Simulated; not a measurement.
# Cs on Rh(111): the work function

The potential energy of an electron, averaged over planes parallel to the surface, for a clean slab of Rh(111) and one with Cs on its upper face (PBE). Zero is each slab's Fermi level.

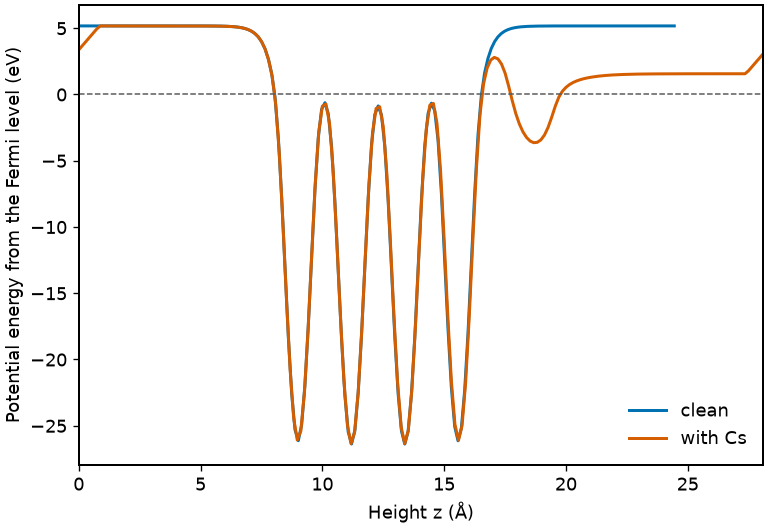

There is one Cs atom to 25.0 Å² of surface. Cs lowers the work function of the covered face from 5.17 to 1.56 eV; the bare lower face of the same slab stays at 5.17 eV. A drop means that the layer carries a dipole with its positive end outwards, of 0.50 e Å for each adsorbate. The slopes at the cell's edges are the counter-step of the dipole correction.

Values given without a source come from calculations.

What the underlying runs cost (PBE, cutoff 420 eV), all on 4 threads of Arm Neoverse V1, shared host:

| run | formula | atoms | k-mesh | wall time |
| --- | --- | --- | --- | --- |
| relaxation of atoms | Rh | 4 | 12×12×1 | 10 s |
| relaxation of atoms and DOS | CsRh16 | 17 | 6×6×1 | 3.2 min |
